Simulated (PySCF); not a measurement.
AlMe2Cl (C$_{2}$H$_{6}$AlCl).

Computed with PySCF, LC-wPBE/aug-cc-pVDZ, geometry: GFN2-xTB. No frequency check shows the geometry to be a minimum. GFN2-xTB bond lengths at metals and heavier atoms can be off by up to 0.1 Å and shapes distorted, which carries into these values.

Geometry (Å), atoms numbered from 1:

```
Al1     -0.3467    0.0003    0.0005
C2      -1.2863   -1.7583    0.0003
H3      -1.8858   -1.9062   -0.9024
H4      -1.9797   -1.8594    0.8395
H5      -0.5843   -2.5965    0.0589
C6      -1.2778    1.7633   -0.0007
H7      -1.8403    1.9359    0.9208
H8      -2.0016    1.8517   -0.8151
H9      -0.5717    2.5942   -0.1037
Cl10     1.6914   -0.0032   -0.0001
```

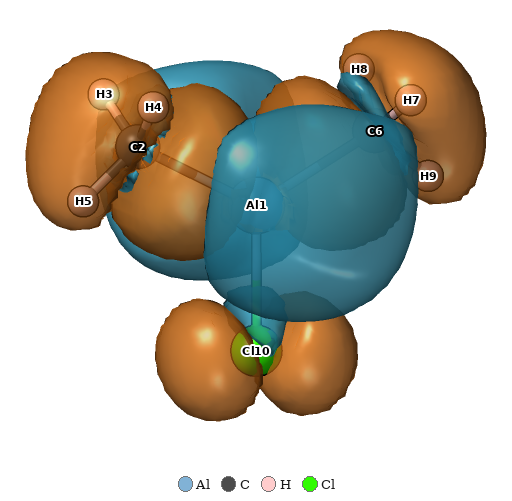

Unrelaxed difference density of S₂ less the ground state (TDA singlet states), ±0.005 e/Å³; light blue: gain, orange: loss.

How does the charge move on excitation?

0.81 e is displaced in all, largely into diffuse regions outside the molecule. The state: 7.20 eV (172 nm), f = 0.214 (bright), diffuse (Rydberg-like) orbital; the leading pair carries 95 %; hole on C2 and C6 (27 % each), Al1 (18 %) and Cl10 (11 %), electron on Al1 (41 %), C2 and C6 (10 % each) and Cl10 (8 %) (atom shares of so diffuse an orbital are rough); their centroids lie 0.2 Å apart.

Timing: the PySCF run behind this (10 atoms in its input) needed 9.5 min of wall time on one thread of Arm Neoverse V2. The host was shared with other jobs.
